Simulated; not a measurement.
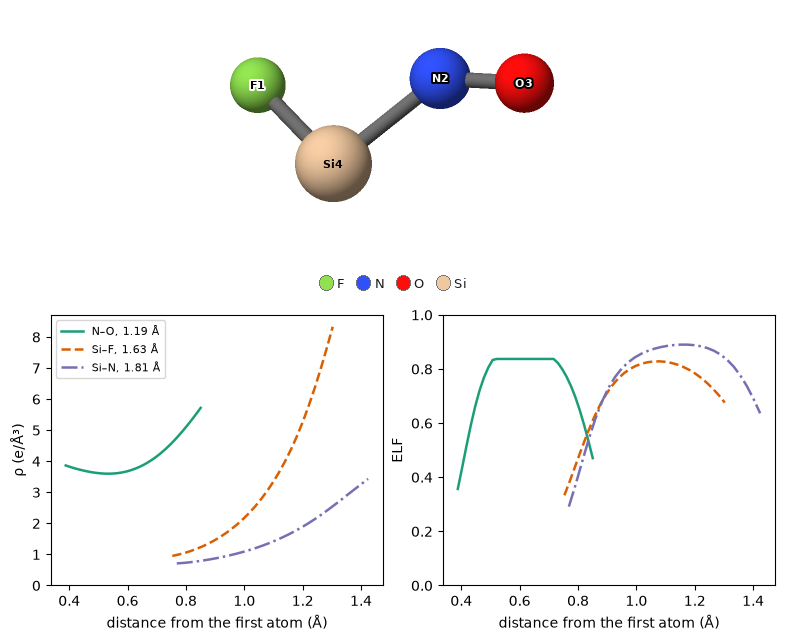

FNOSi (triplet). Total electron density and electron localisation function along straight lines between neighbouring atoms. The curves leave out the atomic cores. The structure is drawn too.

Geometry: PBE0-D3(BJ)/def2-SVP.

The calculation used isolated molecule in a Gaussian basis; Kohn-Sham density functional theory, functional PBE0.

What can be read from the curves?

N–O (1.19 Å): the density is about 3.7 e/Å³ at the midpoint; the ELF peaks at about 0.85 between the atoms; a covalent bond.
Si–F (1.63 Å): ρ at the midpoint is about 1.1 e/Å³; the ELF peaks at about 0.85 in the valence shell of F, 0.5 Å from its nucleus, and is about 0.50 at the midpoint.
Si–N (1.81 Å): ρ is about 0.88 e/Å³ halfway; the ELF peaks at about 0.90 between the atoms: a shared but strongly polarised pair.

Time and hardware: the run behind this (4 atoms in its input) needed 4.5 s (wall time) on one thread of Intel Xeon 6975P-C (Granite Rapids). The host was shared, and the program was a development build.
